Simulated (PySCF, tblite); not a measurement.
# C₃H₆N₄, a cluster of ions as drawn: infrared bands, interaction energy, NMR shifts, core binding energies and electronic excitations

Aim: the infrared bands, interaction energy, NMR shifts, core binding energies and electronic excitations of `C[NH3+]` with `N#C[N-]C#N`.

Computed with tblite 0.8.0 and PySCF 2.14.0; each step states its level. No surroundings beyond the atoms listed, unless a continuum is named. Atoms count from 0, parts from 1.

## (1) Starting point

13 atoms, charge 0, multiplicity 1; geometry: rigid parts in contact. Parts: 1 = atoms 0–7, `C[NH3+]`, charge 1; 2 = atoms 8–12, `N#C[N-]C#N`, charge -1.

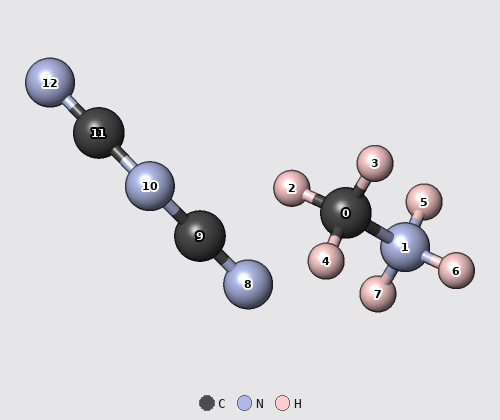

The starting geometry (carbon dark grey, nitrogen light blue, hydrogen pink), atoms numbered.

## (2) Bringing the parts together with GFN2-xTB

Job settings and geometry (Å):

```
{"job": {"kind": "dock", "xc": "GFN2-xTB", "basis": "xTB"}, "charge": 0, "multiplicity": 1, "parts": [{"atoms": "0-7", "charge": 1, "multiplicity": 1}, {"atoms": "8-12", "charge": -1, "multiplicity": 1}]}
C     -0.736571     0.026808     0.022930
N      0.746175    -0.027258    -0.023605
H     -1.119161    -0.768301     0.659139
H     -1.145865    -0.094615    -0.977600
H     -1.063428     0.984060     0.423305
H      1.063290    -0.929982    -0.402538
H      1.115518     0.724020    -0.621925
H      1.140043     0.085268     0.920293
N      0.283612    -0.965968     2.720385
C     -0.775200    -1.448488     2.744060
N     -1.988600    -1.831422     2.705422
C     -2.575685    -2.913287     3.030076
N     -3.242576    -3.833425     3.281092
```

Method: GFN2-xTB search for minima from random contacts, gas phase.

Command:

```
$ OMP_NUM_THREADS=1 python cluster_run.py task.json out
```

One launch serves the whole session: the jobs run in the order shown.

Standard output:

```text
step      E/eV     max force
  0    -572.20677    1.447
  1    -572.14964    4.347
  2    -572.26369    0.776
  3    -572.28743    1.216
  4    -572.36914    1.888
  5    -572.47528    1.367
  6    -572.57752    2.333
  7    -572.72218    3.565
  8    -572.85271    4.611
  9    -572.95460    4.770
 10    -572.85860    8.099
 11    -573.26996    2.135
 12    -573.48598    1.559
 13    -573.40460    6.903
 14    -573.75229    1.299
 15    -573.82351    0.955
 16    -573.90963    1.081
 17    -573.95202    1.124
 18    -574.01643    0.760
 19    -574.05532    0.609
 20    -574.08656    0.667
 21    -574.11072    0.631
 22    -574.12786    0.404
 23    -574.13895    0.402
 24    -574.14629    0.426
 25    -574.15079    0.204
 26    -574.15336    0.123
 27    -574.15527    0.216
 28    -574.15743    0.314
 29    -574.15985    0.318
 30    -574.16234    0.190
 31    -574.16471    0.129
 32    -574.16719    0.236
 33    -574.17022    0.288
 34    -574.17373    0.193
 35    -574.17728    0.186
 36    -574.18076    0.302
 37    -574.18471    0.391
 38    -574.18904    0.391
 39    -574.19302    0.291
 40    -574.19621    0.171
 41    -574.19876    0.214
 42    -574.20065    0.183
 43    -574.20196    0.114
 44    -574.20282    0.146
 45    -574.20345    0.107
 46    -574.20406    0.115
 47    -574.20530    0.077
 48    -574.20624    0.138
 49    -574.20718    0.105
 50    -574.20769    0.061
 51    -574.20819    0.060
 52    -574.20908    0.135
 53    -574.21036    0.210
 54    -574.21191    0.199
 55    -574.21320    0.131
 56    -574.21434    0.097
 57    -574.21554    0.158
 58    -574.21692    0.197
 59    -574.21821    0.173
 60    -574.21919    0.091
 61    -574.22000    0.093
 62    -574.22070    0.163
 63    -574.22162    0.181
 64    -574.22266    0.132
 65    -574.22481    0.073
 66    -574.22568    0.099
 67    -574.22678    0.123
 68    -574.22745    0.111
 69    -574.22846    0.122
 70    -574.22990    0.137
 71    -574.23202    0.174
 72    -574.23555    0.250
 73    -574.23849    0.311
 74    -574.24201    0.247
 75    -574.24502    0.277
 76    -574.24612    0.120
 77    -574.24709    0.108
 78    -574.24839    0.089
 79    -574.24930    0.088
 80    -574.24999    0.087
 81    -574.25057    0.116
 82    -574.25138    0.075
 83    -574.25241    0.086
 84    -574.25403    0.114
 85    -574.25587    0.146
 86    -574.25818    0.205
 87    -574.26001    0.141
 88    -574.26115    0.128
 89    -574.26197    0.208
 90    -574.26253    0.118
 91    -574.26325    0.055
 92    -574.26380    0.082
 93    -574.26416    0.057
 94    -574.26451    0.075
 95    -574.26482    0.060
 96    -574.26502    0.046
 97    -574.26514    0.035
 98    -574.26524    0.031
 99    -574.26531    0.036
100    -574.26536    0.021
101    -574.26540    0.022
102    -574.26545    0.027
103    -574.26552    0.046
104    -574.26562    0.047
105    -574.26576    0.058
106    -574.26592    0.053
107    -574.26611    0.061
108    -574.26629    0.054
109    -574.26645    0.032
110    -574.26651    0.022
111    -574.26653    0.014

distinct minima (kcal/mol above the lowest): 0.00
binding energy -128.566 kcal/mol
```

Hardware: 1 thread of Arm Neoverse N1, shared host.

Step by step:

```tsv
step	energy from step 0 (eV)	largest force (eV/Å)
0	0.0000	1.4472
4	-0.1624	1.8874
8	-0.6459	4.6103
12	-1.2792	1.5583
16	-1.7029	1.0810
20	-1.8798	0.6677
24	-1.9395	0.4262
28	-1.9507	0.3143
32	-1.9604	0.2360
36	-1.9740	0.3024
40	-1.9894	0.1707
44	-1.9960	0.1452
48	-1.9995	0.1381
52	-2.0023	0.1344
56	-2.0076	0.0975
60	-2.0124	0.0913
64	-2.0159	0.1322
68	-2.0207	0.1113
72	-2.0288	0.2501
76	-2.0394	0.1202
80	-2.0432	0.0866
84	-2.0473	0.1133
88	-2.0544	0.1275
92	-2.0570	0.0825
96	-2.0583	0.0461
100	-2.0586	0.0218
104	-2.0589	0.0468
108	-2.0595	0.0532
111	-2.0598	0.0136
```

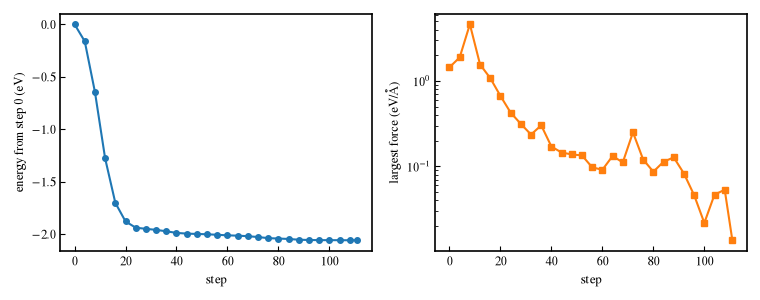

Energy and largest force along the relaxation.

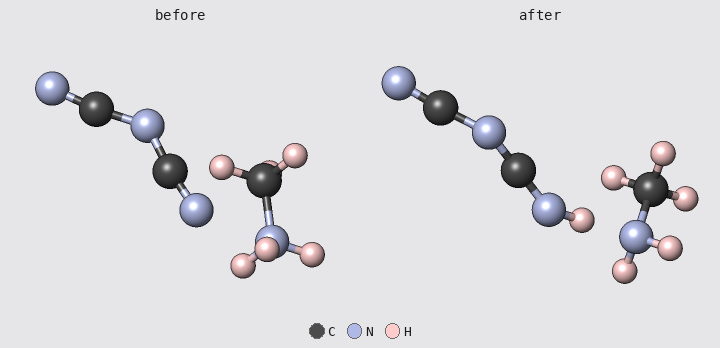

Before and after, at one scale.

Distances of close pairs at the start and the end, largest changes first:

```tsv
bond	before (Å)	after (Å)	change (Å)
H7–N8	2.254	1.029	-1.225
N1–H7	1.029	1.691	+0.662
C9–N10	1.273	1.217	-0.056
C0–N1	1.484	1.459	-0.025
N8–C9	1.164	1.187	+0.023
N10–C11	1.273	1.289	+0.016
C11–N12	1.164	1.149	-0.015
N1–H6	1.029	1.015	-0.014
```

Bonds of the start that broke: N1–H7.

Bonds that formed: H7–N8.

Contacts between the parts in the structure taken on (a selection, picked against the atoms' radii; other short pairs can be missing):

```tsv
atoms	distance (Å)	kind (by distance and angle)	angle (°)
H7···N8	1.03	bonding distance	–
```

## (3) Harmonic vibrations: GFN2-xTB

Job settings and geometry (Å):

```
{"job": {"kind": "ir", "xc": "GFN2-xTB", "basis": "xTB"}, "charge": 0, "multiplicity": 1, "parts": [{"atoms": "0-7", "charge": 1, "multiplicity": 1}, {"atoms": "8-12", "charge": -1, "multiplicity": 1}]}
C     -0.600850     0.367576    -0.731157
N      0.627757     0.030776    -0.019759
H     -1.136661    -0.553039    -0.956977
H     -0.430152     0.910044    -1.666984
H     -1.224117     0.982273    -0.083333
H      1.227670    -0.545241    -0.602162
H      1.141812     0.872662     0.219398
H      0.297609    -0.820450     1.403134
N      0.091568    -1.337640     2.268691
C     -0.867841    -1.768226     2.819887
N     -1.723497    -2.111775     3.614412
C     -2.488970    -3.098387     3.934996
N     -3.212776    -3.921163     4.280890
```

Method: GFN2-xTB harmonic vibrations, gas phase.

Standard output:

```text
mode    cm-1     km/mol
  1     -18.1      2.87
  2      30.4      1.15
  3      62.6      1.36
  4     124.2      8.56
  5     132.7      2.23
  6     148.0      0.30
  7     251.3     63.79
  8     375.4      8.40
  9     413.5     37.11
 10     428.8     35.05
 11     463.4     15.16
 12     498.8     61.69
 13     792.2    121.99
 14     888.8    238.77
 15     918.7     16.40
 16     949.8      1.36
 17     985.1    172.62
 18    1095.3     26.36
 19    1175.1     47.34
 20    1276.3      0.86
 21    1420.3      0.73
 22    1489.5      6.75
 23    1495.5      2.89
 24    1543.6     27.90
 25    1552.8    134.83
 26    2389.1     68.36
 27    2441.5   1862.55
 28    2930.0   1714.88
 29    2950.2   2017.12
 30    3026.7     28.98
 31    3028.3     38.79
 32    3386.1      2.53
 33    3414.1      1.10
```

Hardware: 1 thread of Arm Neoverse N1, shared host.

The strongest bands and the atoms that carry them:

```tsv
cm⁻¹	km/mol	atoms
889	238.8	H7 68 %
985	172.6	H7 25 %, H5 20 %, H6 20 %, H3 13 %
1553	134.8	N10 59 %, N8 25 %
2442	1862.5	C9 46 %, C11 19 %, N10 15 %, N8 11 %
2930	1714.9	H3 62 %, H7 30 %
2950	2017.1	H7 60 %, H3 30 %
```

Strongest bands of the parts alone (cm⁻¹, km/mol): part 1: 1366 (197), 3233 (107), 3235 (107); part 2: 428 (94), 2379 (109), 2400 (1846).

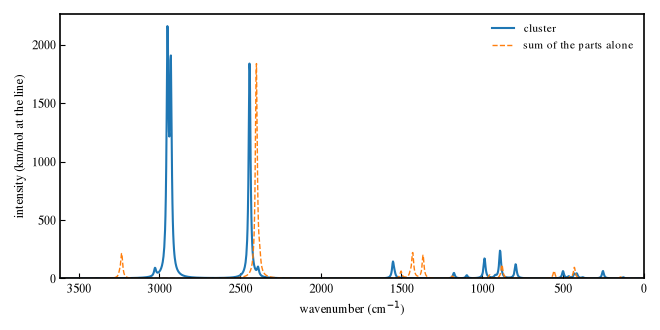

Infrared spectrum, unscaled, lines 14 cm⁻¹ wide, with the parts alone dashed.

On forming the cluster at 298.15 K and 1 atm (harmonic, kcal/mol): zero-point energy -0.17, all enthalpy terms beyond the electronic energy -0.28, −TΔS +9.37. 1 imaginary mode is left out of these sums, so they are rough.

## (4) Counterpoise and decomposition: PBE0-D3(BJ)/def2-SVPD

Same as in step 3 but for these lines:

```diff
@@ -1,2 +1,2 @@
-{"job": {"kind": "ir", "xc": "GFN2-xTB", "basis": "xTB"}, "charge": 0, "multiplicity": 1, "parts": [{"atoms": "0-7", "charge": 1, "multiplicity": 1}, {"atoms": "8-12", "charge": -1, "multiplicity": 1}]}
+{"job": {"kind": "inter", "xc": "PBE0", "basis": "def2-SVPD", "disp": "d3bj", "pairs": false}, "charge": 0, "multiplicity": 1, "parts": [{"atoms": "0-7", "charge": 1, "multiplicity": 1}, {"atoms": "8-12", "charge": -1, "multiplicity": 1}]}
 C     -0.600850     0.367576    -0.731157
```

Level: PBE0-D3(BJ)/def2-SVPD interaction energy, counterpoise and uncorrected, gas phase.

Standard output:

```text
part 1, own basis, geometry of the cluster
coarse grid: 5872 points
cycle   1  E = -95.8960346941  dE =  1.982e-01  |g| = 2.118e-01  |ddm| = 2.861e+00
cycle   2  E = -95.9079350255  dE = -1.190e-02  |g| = 1.563e-01  |ddm| = 6.604e-01
cycle   3  E = -95.9146465901  dE = -6.712e-03  |g| = 4.223e-02  |ddm| = 1.892e-01
cycle   4  E = -95.9149725285  dE = -3.259e-04  |g| = 1.563e-02  |ddm| = 4.850e-02
cycle   5  E = -95.9150385103  dE = -6.598e-05  |g| = 6.995e-03  |ddm| = 1.900e-02
cycle   6  E = -95.9150501010  dE = -1.159e-05  |g| = 6.126e-04  |ddm| = 5.937e-03
cycle   7  E = -95.9150502000  dE = -9.901e-08  |g| = 1.436e-04  |ddm| = 8.343e-04
final grid: 54432 points
cycle   8  E = -95.9226092833  dE = -8.119e-06  |g| = 7.370e-03  |ddm| = 3.388e-02
cycle   9  E = -95.9225867934  dE =  2.249e-05  |g| = 1.195e-02  |ddm| = 1.530e-02
cycle  10  E = -95.9226226635  dE = -3.587e-05  |g| = 1.208e-03  |ddm| = 9.461e-03
cycle  11  E = -95.9226230055  dE = -3.420e-07  |g| = 8.747e-05  |ddm| = 1.051e-03
cycle  12  E = -95.9226230076  dE = -2.058e-09  |g| = 2.148e-05  |ddm| = 1.323e-04
cycle  13  E = -95.9226230077  dE = -1.504e-10  |g| = 4.079e-06  |ddm| = 3.557e-05
converged SCF energy = -95.9226230077

part 2, own basis, geometry of the cluster
coarse grid: 5360 points
cycle   1  E = -239.9146253474  dE =  9.106e-01  |g| = 6.484e-01  |ddm| = 3.567e+00
cycle   2  E = -239.5327827657  dE =  3.818e-01  |g| = 1.461e+00  |ddm| = 2.711e+00
cycle   3  E = -240.0060255203  dE = -4.732e-01  |g| = 1.968e-01  |ddm| = 1.732e+00
cycle   4  E = -240.0144791126  dE = -8.454e-03  |g| = 5.213e-02  |ddm| = 3.408e-01
cycle   5  E = -240.0149488163  dE = -4.697e-04  |g| = 1.931e-02  |ddm| = 8.053e-02
cycle   6  E = -240.0150112243  dE = -6.241e-05  |g| = 1.058e-02  |ddm| = 3.400e-02
cycle   7  E = -240.0150371591  dE = -2.593e-05  |g| = 1.104e-03  |ddm| = 1.265e-02
cycle   8  E = -240.0150374333  dE = -2.741e-07  |g| = 1.498e-04  |ddm| = 1.635e-03
final grid: 55392 points
cycle   9  E = -240.0401889397  dE = -6.539e-06  |g| = 3.450e-03  |ddm| = 2.255e-02
cycle  10  E = -240.0401882958  dE =  6.440e-07  |g| = 4.049e-03  |ddm| = 1.347e-02
cycle  11  E = -240.0401914218  dE = -3.126e-06  |g| = 1.167e-03  |ddm| = 6.256e-03
cycle  12  E = -240.0401917194  dE = -2.976e-07  |g| = 3.359e-04  |ddm| = 1.423e-03
cycle  13  E = -240.0401917437  dE = -2.427e-08  |g| = 3.970e-05  |ddm| = 4.406e-04
cycle  14  E = -240.0401917439  dE = -2.468e-10  |g| = 1.862e-05  |ddm| = 6.135e-05
converged SCF energy = -240.0401917439

part 1, own basis, relaxed alone
coarse grid: 5872 points
cycle   1  E = -96.0121863702  dE =  2.800e-01  |g| = 2.121e-01  |ddm| = 2.961e+00
cycle   2  E = -96.0180826373  dE = -5.896e-03  |g| = 2.006e-01  |ddm| = 5.045e-01
cycle   3  E = -96.0267039092  dE = -8.621e-03  |g| = 3.723e-02  |ddm| = 1.862e-01
cycle   4  E = -96.0269673094  dE = -2.634e-04  |g| = 5.070e-03  |ddm| = 3.815e-02
cycle   5  E = -96.0269726816  dE = -5.372e-06  |g| = 2.113e-03  |ddm| = 7.684e-03
final grid: 54432 points
cycle   6  E = -96.0338105643  dE = -1.781e-05  |g| = 4.304e-03  |ddm| = 3.358e-02
cycle   7  E = -96.0338096158  dE =  9.486e-07  |g| = 4.882e-03  |ddm| = 7.777e-03
cycle   8  E = -96.0338147748  dE = -5.159e-06  |g| = 3.034e-04  |ddm| = 3.886e-03
cycle   9  E = -96.0338147931  dE = -1.827e-08  |g| = 1.074e-04  |ddm| = 3.542e-04
cycle  10  E = -96.0338147956  dE = -2.495e-09  |g| = 1.808e-05  |ddm| = 1.099e-04
cycle  11  E = -96.0338147957  dE = -7.657e-11  |g| = 6.202e-07  |ddm| = 2.565e-05
converged SCF energy = -96.0338147957

part 2, own basis, relaxed alone
coarse grid: 5360 points
cycle   1  E = -239.9288311942  dE =  8.491e-01  |g| = 6.418e-01  |ddm| = 3.494e+00
cycle   2  E = -239.5587336599  dE =  3.701e-01  |g| = 1.446e+00  |ddm| = 2.588e+00
cycle   3  E = -240.0174554649  dE = -4.587e-01  |g| = 1.911e-01  |ddm| = 1.686e+00
cycle   4  E = -240.0255283101  dE = -8.073e-03  |g| = 5.041e-02  |ddm| = 3.461e-01
cycle   5  E = -240.0260031426  dE = -4.748e-04  |g| = 1.393e-02  |ddm| = 7.988e-02
cycle   6  E = -240.0260504900  dE = -4.735e-05  |g| = 1.449e-03  |ddm| = 2.171e-02
cycle   7  E = -240.0260509671  dE = -4.771e-07  |g| = 2.203e-04  |ddm| = 2.361e-03
final grid: 55392 points
cycle   8  E = -240.0513527855  dE = -7.459e-06  |g| = 3.425e-03  |ddm| = 2.392e-02
cycle   9  E = -240.0513524459  dE =  3.396e-07  |g| = 3.868e-03  |ddm| = 1.293e-02
cycle  10  E = -240.0513553875  dE = -2.942e-06  |g| = 8.589e-04  |ddm| = 6.055e-03
cycle  11  E = -240.0513555338  dE = -1.462e-07  |g| = 3.457e-04  |ddm| = 1.084e-03
cycle  12  E = -240.0513555598  dE = -2.599e-08  |g| = 5.644e-05  |ddm| = 4.450e-04
cycle  13  E = -240.0513555603  dE = -5.240e-10  |g| = 2.441e-05  |ddm| = 7.525e-05
converged SCF energy = -240.0513555603

cluster
final grid: 109824 points
cycle   1  E = -336.1851451031  dE = -2.042e-01  |g| = 5.405e-01  |ddm| = 3.437e+00
cycle   2  E = -335.8731847805  dE =  3.120e-01  |g| = 1.263e+00  |ddm| = 2.052e+00
cycle   3  E = -336.2606701948  dE = -3.875e-01  |g| = 1.050e-01  |ddm| = 1.303e+00
cycle   4  E = -336.2615987526  dE = -9.286e-04  |g| = 8.184e-02  |ddm| = 2.250e-01
cycle   5  E = -336.2629585171  dE = -1.360e-03  |g| = 2.847e-02  |ddm| = 1.096e-01
cycle   6  E = -336.2631324355  dE = -1.739e-04  |g| = 6.995e-03  |ddm| = 3.881e-02
cycle   7  E = -336.2631428330  dE = -1.040e-05  |g| = 1.645e-03  |ddm| = 1.080e-02
cycle   8  E = -336.2631434583  dE = -6.253e-07  |g| = 3.168e-04  |ddm| = 2.845e-03
cycle   9  E = -336.2631434820  dE = -2.369e-08  |g| = 1.379e-04  |ddm| = 6.073e-04
cycle  10  E = -336.2631434865  dE = -4.527e-09  |g| = 3.345e-05  |ddm| = 1.617e-04
cycle  11  E = -336.2631434868  dE = -2.940e-10  |g| = 1.428e-05  |ddm| = 5.748e-05
converged SCF energy = -336.2631434868

part 1 in the basis of the cluster
final grid: 109824 points
cycle   1  E = -95.9230244377  dE = -4.233e-04  |g| = 1.461e-03  |ddm| = 7.640e-01
cycle   2  E = -95.9230250632  dE = -6.255e-07  |g| = 6.131e-04  |ddm| = 3.093e-02
cycle   3  E = -95.9230250032  dE =  5.998e-08  |g| = 7.978e-04  |ddm| = 1.692e-03
cycle   4  E = -95.9230251593  dE = -1.561e-07  |g| = 4.048e-05  |ddm| = 6.808e-04
cycle   5  E = -95.9230251597  dE = -3.482e-10  |g| = 1.130e-05  |ddm| = 5.646e-05
converged SCF energy = -95.9230251597

part 2 in the basis of the cluster
final grid: 109824 points
cycle   1  E = -240.0433154619  dE = -3.123e-03  |g| = 6.971e-03  |ddm| = 3.159e+00
cycle   2  E = -240.0433374748  dE = -2.201e-05  |g| = 5.638e-03  |ddm| = 2.454e-01
cycle   3  E = -240.0433409460  dE = -3.471e-06  |g| = 4.504e-03  |ddm| = 3.369e-02
cycle   4  E = -240.0433455173  dE = -4.571e-06  |g| = 1.182e-03  |ddm| = 9.735e-03
cycle   5  E = -240.0433458100  dE = -2.927e-07  |g| = 4.910e-04  |ddm| = 3.357e-03
cycle   6  E = -240.0433458634  dE = -5.338e-08  |g| = 1.344e-04  |ddm| = 9.166e-04
cycle   7  E = -240.0433458672  dE = -3.886e-09  |g| = 3.106e-05  |ddm| = 2.610e-04
cycle   8  E = -240.0433458675  dE = -2.502e-10  |g| = 3.969e-06  |ddm| = 1.232e-04
converged SCF energy = -240.0433458675

Interaction energy (kcal/mol)
  counterpoise     -187.151
  uncorrected      -189.396
  dispersion part    -0.923
  deformation        76.665
  binding          -110.486

Decomposition of the uncorrected value (kcal/mol)
  electrostatic    -128.108
  Pauli             116.714
  orbital          -177.078
  dispersion         -0.923

Charge of each part in the cluster: 0.590 -0.590
```

Wall time 56 s (1 thread of Arm Neoverse N1, shared host); peak memory 0.6 GiB.

Contacts at this geometry (a selection, picked against the atoms' radii; other short pairs can be missing):

```tsv
atoms	distance (Å)	kind (by distance and angle)	angle (°)
H7···N8	1.03	bonding distance	–
```

The decomposition goes in steps from the parts' own densities: electrostatics between them unchanged, then the rise on making their orbitals orthogonal (called Pauli here; it holds the exchange-correlation between the parts too, so it can be small or negative at long range), then orbital relaxation, then the dispersion term. Charges of the parts share the cluster's density out in proportion to the parts' own densities.

The SCF energies in the log hold no dispersion term; the tabulated energies do.

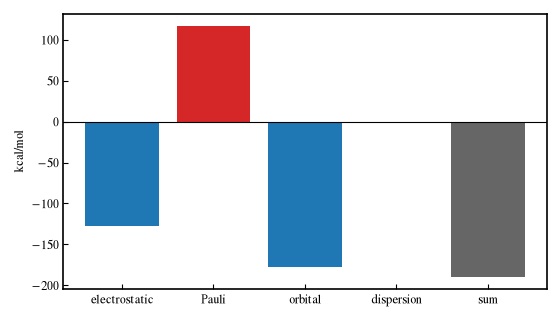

The terms of the uncorrected interaction energy.

The parts:

```tsv
part	SMILES	deformation (kcal/mol)	HOMO alone (eV)	charge in the cluster (e)
1	C[NH3+]	69.65	-17.27	0.590
2	N#C[N-]C#N	7.02	-1.83	-0.590
```

At this geometry H7 has moved to N8 of another part (1.03 Å), so this energy is mostly that of cutting a chemical bond between strained fragments, not an intermolecular interaction.

(Part 1 of 4 ends here.)
